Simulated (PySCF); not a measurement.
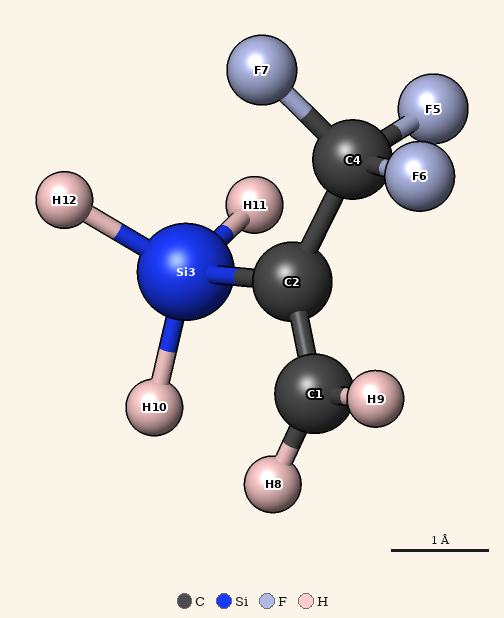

**Figure 1.** The structure as given in the input (ball-and-stick view, seen at a tilt; atoms are numbered from 1 in the order of the input). Bond lengths as drawn: C–C 1.34 to 1.50 Å, C–F 1.33 to 1.34 Å, C–H 1.09 Å, C–Si 1.89 Å and H–Si 1.49 Å.

# C3H5F3Si: a changed input and its effect

System: C3H5F3Si.
Method of the first run: TDDFT PBE0/def2-SVPD, vertical, gas phase, core orbitals frozen in the response (PySCF 2.14.0).

The geometry comes from this level: PBE0-D3(BJ)/def2-SVP. Text and figures count atoms from 1; the logs count them from 0 in places.

**The input, the first run**
```
{"job": {"kind": "uv", "xc": "PBE0", "basis": "def2-SVPD", "ip": true}, "charge": 0, "multiplicity": 1}
C     -0.637356     1.468144    -0.213568
C     -0.185918     0.224863    -0.017989
Si     1.631119    -0.224585    -0.267187
C     -1.136303    -0.853496     0.417091
F     -1.214034    -1.817849    -0.508042
F     -2.376462    -0.411476     0.636222
F     -0.711269    -1.433410     1.548143
H      0.030201     2.270635    -0.539225
H     -1.688966     1.726596    -0.055460
H      2.293179     0.971405    -0.864832
H      1.762076    -1.395828    -1.180710
H      2.273751    -0.557260     1.037578
```

The first line tells a small driver script what to run in PySCF; the rest is the geometry in Å.

Command:
```bash
OMP_NUM_THREADS=1 python <driver script> task.json out
```

Hardware: 1 CPU thread, shared host.

**Output (the first run)**
```
coarse grid: 11240 points
cycle   1  E = -705.1987894857  dE =  8.166e-01  |g| = 8.067e-01  |ddm| = 4.348e+00
cycle   2  E = -705.0983115918  dE =  1.005e-01  |g| = 1.152e+00  |ddm| = 2.043e+00
cycle   3  E = -705.3139283995  dE = -2.156e-01  |g| = 8.145e-02  |ddm| = 1.234e+00
cycle   4  E = -705.3148832383  dE = -9.548e-04  |g| = 5.094e-02  |ddm| = 1.717e-01
cycle   5  E = -705.3155121364  dE = -6.289e-04  |g| = 1.227e-02  |ddm| = 7.221e-02
cycle   6  E = -705.3155467074  dE = -3.457e-05  |g| = 2.605e-03  |ddm| = 2.040e-02
cycle   7  E = -705.3155485404  dE = -1.833e-06  |g| = 4.574e-04  |ddm| = 5.032e-03
final grid: 107224 points
cycle   8  E = -705.4066063460  dE = -2.654e-05  |g| = 5.984e-03  |ddm| = 7.266e-02
cycle   9  E = -705.4066011133  dE =  5.233e-06  |g| = 8.133e-03  |ddm| = 1.557e-02
cycle  10  E = -705.4066142916  dE = -1.318e-05  |g| = 5.880e-04  |ddm| = 8.140e-03
cycle  11  E = -705.4066143542  dE = -6.254e-08  |g| = 2.144e-04  |ddm| = 7.765e-04
cycle  12  E = -705.4066143633  dE = -9.161e-09  |g| = 1.001e-04  |ddm| = 4.533e-04
cycle  13  E = -705.4066143658  dE = -2.524e-09  |g| = 1.910e-05  |ddm| = 1.640e-04
cycle  14  E = -705.4066143659  dE = -7.412e-11  |g| = 6.600e-06  |ddm| = 3.083e-05
converged SCF energy = -705.4066143659

Static polarisability (au): isotropic 66.541, principal 54.462 67.519 77.643

Singlet excitations
state   eV       nm        f      main configurations
  1   6.7937    182.5   0.00201   H-1->L 0.96
  2   7.0976    174.7   0.31676   H->L 0.90
  3   7.5382    164.5   0.00318   H-2->L 0.97
  4   7.8078    158.8   0.00290   H->L+1 0.92
  5   8.0806    153.4   0.05721   H-3->L 0.89
  6   8.2541    150.2   0.00569   H->L+2 0.69, H->L+3 0.23
  7   8.3846    147.9   0.00657   H->L+3 0.72, H->L+2 0.19
  8   8.5743    144.6   0.00016   H-4->L 0.91
  9   8.6974    142.6   0.01546   H->L+4 0.94
 10   8.9419    138.7   0.02769   H->L+5 0.42, H-1->L+1 0.32, H-2->L+1 0.15

Triplet excitations (Tamm-Dancoff, eV): 4.1891 6.1895 7.3779 7.3869
Vertical ionisation energy (delta-SCF) = 10.7430 eV
Vertical electron affinity (delta-SCF) = -0.6749 eV
```

The second run used a changed input.

**The two runs side by side**

| quantity | the first run | the second run |
| --- | --- | --- |
| outcome | converged | converged |
| total energy (hartree) | −705.406614 | −705.756589 |
| HOMO (eV) | −8.71 | −8.39 |
| LUMO (eV) | −1.23 | −0.74 |
| dipole moment (D) | 2.32 | 2.00 |
| lowest excitation (eV) | 6.79 | 6.97 |
| SCF iterations | 14 | 14 |
| strongest computed line (eV) | 7.10 | 7.43 |
| basis functions | 193 | 112 |
| wall time (shared host) | 2 min | 14 s |

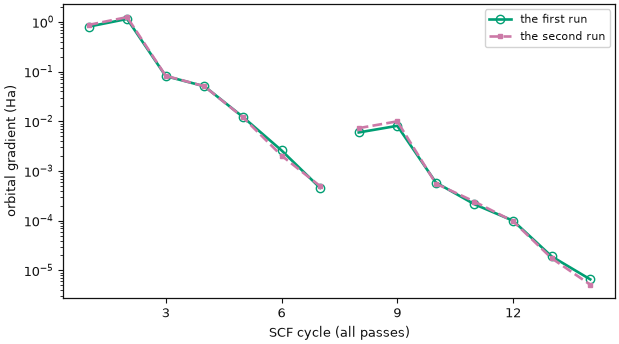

**Figure 2.** Convergence of the two runs: orbital gradient against the SCF cycle. A break in a curve parts two SCF passes (coarse and final grid). The first run takes 14 cycles in all, and the second run takes 14.

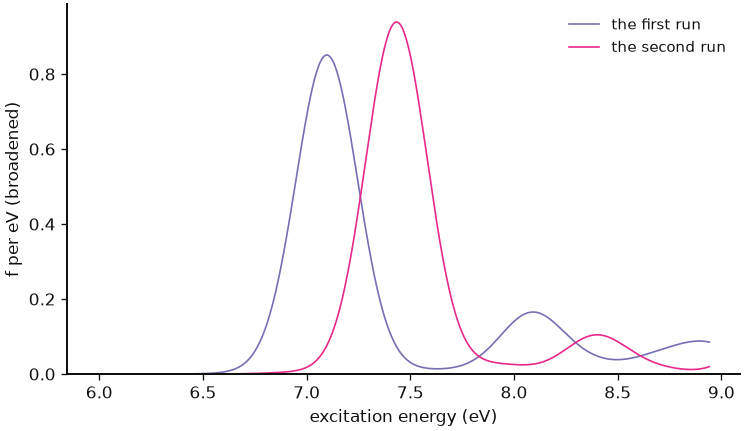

**Figure 3.** Absorption of the two runs from their computed states, each broadened by a Gaussian of 0.35 eV full width; the range ends where the shorter list of states ends.

Which change of the input explains these differences?

The change (lines with − go, lines with + come):
```diff
-"basis": "def2-SVPD"
-"ip": true
+"basis": "6-31G*"
```

The total energy of the second run is 219.6 kcal/mol lower, which measures the change of settings and not a stability. The HOMO goes from −8.71 to −8.39 eV. The LUMO goes from −1.23 to −0.74 eV. The dipole moment goes from 2.32 to 2.00 D. The lowest excitation goes from 6.79 to 6.97 eV. The strongest computed line goes from 7.10 to 7.43 eV (the strongest in each run, whichever transition that is). Diffuse functions give room to the loosely bound empty orbitals, which lowers the LUMO. The number of SCF iterations is the same. The basis functions go from 193 to 112.

**Output (the second run)**
```
coarse grid: 11240 points
cycle   1  E = -705.6447049048  dE =  8.614e-01  |g| = 8.732e-01  |ddm| = 3.186e+00
cycle   2  E = -705.5245180408  dE =  1.202e-01  |g| = 1.252e+00  |ddm| = 1.205e+00
cycle   3  E = -705.7776334818  dE = -2.531e-01  |g| = 8.268e-02  |ddm| = 7.361e-01
cycle   4  E = -705.7787709800  dE = -1.137e-03  |g| = 5.092e-02  |ddm| = 1.173e-01
cycle   5  E = -705.7794034438  dE = -6.325e-04  |g| = 1.209e-02  |ddm| = 4.574e-02
cycle   6  E = -705.7794409532  dE = -3.751e-05  |g| = 2.049e-03  |ddm| = 1.206e-02
cycle   7  E = -705.7794420569  dE = -1.104e-06  |g| = 4.973e-04  |ddm| = 2.661e-03
final grid: 107224 points
cycle   8  E = -705.7565780236  dE = -2.223e-05  |g| = 7.304e-03  |ddm| = 1.688e-02
cycle   9  E = -705.7565702709  dE =  7.753e-06  |g| = 1.001e-02  |ddm| = 1.289e-02
cycle  10  E = -705.7565892507  dE = -1.898e-05  |g| = 5.592e-04  |ddm| = 6.999e-03
cycle  11  E = -705.7565893130  dE = -6.223e-08  |g| = 2.424e-04  |ddm| = 6.084e-04
cycle  12  E = -705.7565893256  dE = -1.261e-08  |g| = 9.772e-05  |ddm| = 2.716e-04
cycle  13  E = -705.7565893279  dE = -2.362e-09  |g| = 1.755e-05  |ddm| = 9.447e-05
cycle  14  E = -705.7565893280  dE = -6.457e-11  |g| = 5.164e-06  |ddm| = 1.880e-05
converged SCF energy = -705.7565893280

Static polarisability (au): isotropic 53.338, principal 39.589 54.300 66.124

Singlet excitations
state   eV       nm        f      main configurations
  1   6.9729    177.8   0.00169   H-1->L 0.97
  2   7.4336    166.8   0.34976   H->L 0.91
  3   7.9062    156.8   0.00782   H-2->L 0.93
  4   8.0116    154.8   0.00167   H->L+1 0.94
  5   8.3954    147.7   0.03793   H-3->L 0.90
  6   8.6082    144.0   0.00071   H-4->L 0.93
  7   8.6885    142.7   0.00451   H->L+2 0.97
  8   9.2394    134.2   0.01759   H-5->L 0.47, H->L+3 0.28, H-1->L+1 0.23
  9   9.2523    134.0   0.03284   H-5->L 0.52, H-1->L+1 0.23, H->L+3 0.22
 10   9.3533    132.6   0.00366   H-2->L+1 0.82, H-1->L+2 0.09

Triplet excitations (Tamm-Dancoff, eV): 4.2175 6.3800 7.6742 7.7476
```

Hardware used for the timed run behind this: one thread of Arm Neoverse V1. The machine was shared with other jobs.
